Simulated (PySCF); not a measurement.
# C2H4N2O2 (oxamide) at 4 levels

Aim: a comparison of 4 runs (HF/def2-SVP, TPSSh/STO-3G, B3LYP/6-31G*, PBE0/6-311+G**) of C2H4N2O2 (oxamide). The job is set up through a Python script.

Program for the calculation: PySCF 2.14.0.

### Step 1. The system as given

C2H4N2O2 has 10 atoms, charge 0, and is taken as a singlet. As SMILES, `NC(=O)C(N)=O`. Geometry: relaxed at PBE0-D4/def2-TZVP. This is one conformer, not always the lowest.

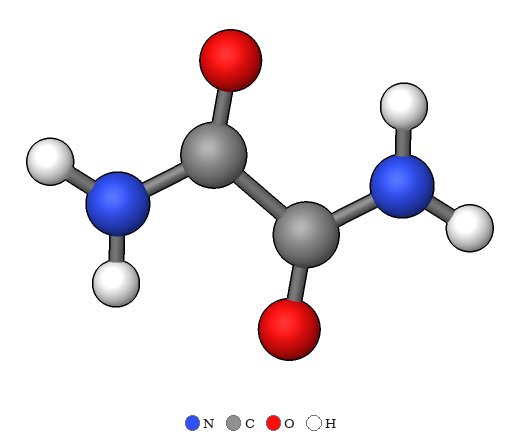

Viewed from a chosen angle; nitrogen blue, carbon grey, oxygen red, hydrogen white.

### Step 2. Energy and forces at HF/def2-SVP (run 1)

calc.py

```python
# oxamide
import pyscf.grad
from pyscf import gto, scf

mol = gto.M(
    atom=[
    ('N', (-0.153070, -1.753170, -0.204930)),
    ('C', (0.489860, -0.586440, -0.099470)),
    ('O', (1.691220, -0.413040, -0.146960)),
    ('C', (-0.489870, 0.586440, 0.099420)),
    ('N', (0.153080, 1.753140, 0.205140)),
    ('O', (-1.691240, 0.413070, 0.146690)),
    ('H', (0.360830, -2.605300, -0.338200)),
    ('H', (-1.158670, -1.745250, -0.146670)),
    ('H', (-0.360840, 2.605290, 0.338200)),
    ('H', (1.158680, 1.745240, 0.146770)),
],
    basis='def2-svp',
    max_memory=1860,
    verbose=4,
)

mf = scf.RHF(mol)
mf.conv_tol = 1e-10
mf.kernel()
if not mf.converged:
    mf = mf.newton().run(mf.mo_coeff, mf.mo_occ)

energy = mf.e_tot
print('E = %.10f Eh' % energy)
grad = mf.Gradients().kernel()
dip = mf.dip_moment()
pop, q = mf.mulliken_pop()
```

Run with:

```console
$ OMP_NUM_THREADS=1 python calc.py
```

Log:

```text
PySCF version 2.14.0

[... 68 lines left out ...]
converged SCF energy = -336.474648125796
[... 12 lines left out ...]
Dipole moment(X, Y, Z, Debye): -0.00002, -0.00003,  0.00002
[... 115 lines left out ...]
charge of    9H =      0.18789
```

It took 23 s on 1 thread of Intel Xeon at 2.50GHz (Skylake/Cascade Lake), shared host; peak memory 0.23 GiB.

### Step 3. Energy and forces at TPSSh/STO-3G (run 2)

calc.py

```python
from pyscf import gto, dft

mol = gto.Mole()
mol.atom = '''
N       -0.153070      -1.753170      -0.204930
C        0.489860      -0.586440      -0.099470
O        1.691220      -0.413040      -0.146960
C       -0.489870       0.586440       0.099420
N        0.153080       1.753140       0.205140
O       -1.691240       0.413070       0.146690
H        0.360830      -2.605300      -0.338200
H       -1.158670      -1.745250      -0.146670
H       -0.360840       2.605290       0.338200
H        1.158680       1.745240       0.146770
'''
mol.charge = 0
mol.basis = 'sto-3g'
mol.verbose = 3
mol.max_memory = 1860
mol.build()

mf = dft.RKS(mol)
mf.xc = 'tpssh'
mf.grids.level = 5
mf.conv_tol = 1e-10
mf.kernel()
if not mf.converged:
    mf = mf.newton().run(mf.mo_coeff, mf.mo_occ)

energy = mf.e_tot
print('E(%s) = %.9f' % ('TPSSH', energy))
grad = mf.nuc_grad_method().kernel()
mf.analyze()
```

Run with:

```console
$ OMP_NUM_THREADS=1 python calc.py
```

Log:

```text
converged SCF energy = -334.097458348131
[... 13 lines left out ...]
MO #4   energy= -14.0928210970995  occ= 2
[... 5 lines left out ...]
MO #10  energy= -0.823334928690217 occ= 2
[... 5 lines left out ...]
MO #16  energy= -0.351249740403098 occ= 2
[... 5 lines left out ...]
MO #22  energy= -0.144916910531148 occ= 2
[... 5 lines left out ...]
MO #28  energy= 0.372173308655232  occ= 0
[... 5 lines left out ...]
MO #34  energy= 0.800481419634284  occ= 0
[... 11 lines left out ...]
Dipole moment(X, Y, Z, Debye): -0.00002,  0.00002, -0.00024
```

It took 38 s on 1 thread of Intel Xeon at 2.50GHz (Skylake/Cascade Lake), shared host; peak memory 0.41 GiB.

### Step 4. Energy and forces at B3LYP/6-31G(d) (Cartesian functions) (run 3)

run.py

```python
from pyscf import gto, dft

mol = gto.M(
    atom=[
    ('N', (-0.153070, -1.753170, -0.204930)),
    ('C', (0.489860, -0.586440, -0.099470)),
    ('O', (1.691220, -0.413040, -0.146960)),
    ('C', (-0.489870, 0.586440, 0.099420)),
    ('N', (0.153080, 1.753140, 0.205140)),
    ('O', (-1.691240, 0.413070, 0.146690)),
    ('H', (0.360830, -2.605300, -0.338200)),
    ('H', (-1.158670, -1.745250, -0.146670)),
    ('H', (-0.360840, 2.605290, 0.338200)),
    ('H', (1.158680, 1.745240, 0.146770)),
],
    max_memory=1860,
    spin=0,
    basis='6-31g*',
    cart=True,
    charge=0,
    verbose=3,
)

mf = dft.RKS(mol)
mf.xc = 'b3lyp'
mf.conv_tol = 1e-10
mf.grids.level = 5
mf.kernel()
if not mf.converged:
    mf = mf.newton().run(mf.mo_coeff, mf.mo_occ)

energy = mf.e_tot
print(f'total energy: {energy:.8f} hartree')
grad = mf.nuc_grad_method().kernel()
dip = mf.dip_moment()
pop, q = mf.mulliken_pop()
```

Run with:

```console
$ OMP_NUM_THREADS=1 python run.py
```

Log:

```text
converged SCF energy = -338.600469230524
total energy: -338.60046923 hartree
[... 8 lines left out ...]
Dipole moment(X, Y, Z, Debye):  0.00000, -0.00001, -0.00004
[... 109 lines left out ...]
charge of    9H =      0.36919
```

Wall time 79 s (1 thread of Intel Xeon at 2.50GHz (Skylake/Cascade Lake), shared host); peak memory 0.97 GiB.

### Step 5. Energy and forces at PBE0/6-311+G(d,p) (run 4)

calc.py

```python
import pyscf.grad
from pyscf import gto, dft

mol = gto.M(
    atom=[
    ('N', (-0.153070, -1.753170, -0.204930)),
    ('C', (0.489860, -0.586440, -0.099470)),
    ('O', (1.691220, -0.413040, -0.146960)),
    ('C', (-0.489870, 0.586440, 0.099420)),
    ('N', (0.153080, 1.753140, 0.205140)),
    ('O', (-1.691240, 0.413070, 0.146690)),
    ('H', (0.360830, -2.605300, -0.338200)),
    ('H', (-1.158670, -1.745250, -0.146670)),
    ('H', (-0.360840, 2.605290, 0.338200)),
    ('H', (1.158680, 1.745240, 0.146770)),
],
    max_memory=1860,
    verbose=3,
    basis='6-311+g**',
    spin=0,
)

myscf = dft.RKS(mol)
myscf.xc = 'pbe0'
myscf.grids.level = 5
myscf.conv_tol = 1e-10
myscf.kernel()
if not myscf.converged:
    myscf = myscf.newton().run(myscf.mo_coeff, myscf.mo_occ)

energy = myscf.e_tot
print('Final energy', energy)
grad = myscf.Gradients().kernel()
dip = myscf.dip_moment()
pop, q = myscf.mulliken_pop()
```

Run with:

```console
$ OMP_NUM_THREADS=1 python calc.py
```

Log:

```text
converged SCF energy = -338.346985355189
Final energy -338.3469853551885
[... 8 lines left out ...]
Dipole moment(X, Y, Z, Debye):  0.00003, -0.00001,  0.00003
[... 167 lines left out ...]
charge of    9H =      0.28848
```

Wall time 2.9 min (1 thread of Intel Xeon at 2.50GHz (Skylake/Cascade Lake), shared host); peak memory 1.9 GiB.

### Step 6. The series

| run | level | integration grid | Cartesian functions | energy (Eh) | dipole moment (D) | HOMO energy (eV) | LUMO energy (eV) | wall time |
| --- | --- | --- | --- | --- | --- | --- | --- | --- |
| 1 | HF/def2-SVP | – | no | -336.474648 | 0.00 | -11.45 | 3.13 | 23 s |
| 2 | TPSSh/STO-3G | 5 | no | -334.097458 | 0.00 | -2.11 | 2.31 | 38 s |
| 3 | B3LYP/6-31G* (Cartesian functions) | 5 | yes | -338.600469 | 0.00 | -6.59 | -0.80 | 79 s |
| 4 | PBE0/6-311+G** | 5 | no | -338.346985 | 0.00 | -7.41 | -1.25 | 2.9 min |

### Step 7. Summary of results

| quantity | value |
| --- | --- |
| run 4: total energy | -338.34699 Eh |
| run 4: dipole moment | 0.00 D |
| run 4: HOMO energy | -7.41 eV |
| run 4: LUMO energy | -1.25 eV |
| run 4: HOMO–LUMO gap | 6.17 eV |
| run 4: largest force on an atom | 0.160 eV/Å |

The HOMO–LUMO gap runs from 4.42 eV (TPSSh/STO-3G) to 14.58 eV (HF/def2-SVP). The two ends differ in method and basis. Totals of different functionals can't be ranked against each other. In run 2 the basis is minimal, so the values are rough. All runs together took 5.2 min, the longest 2.9 min.
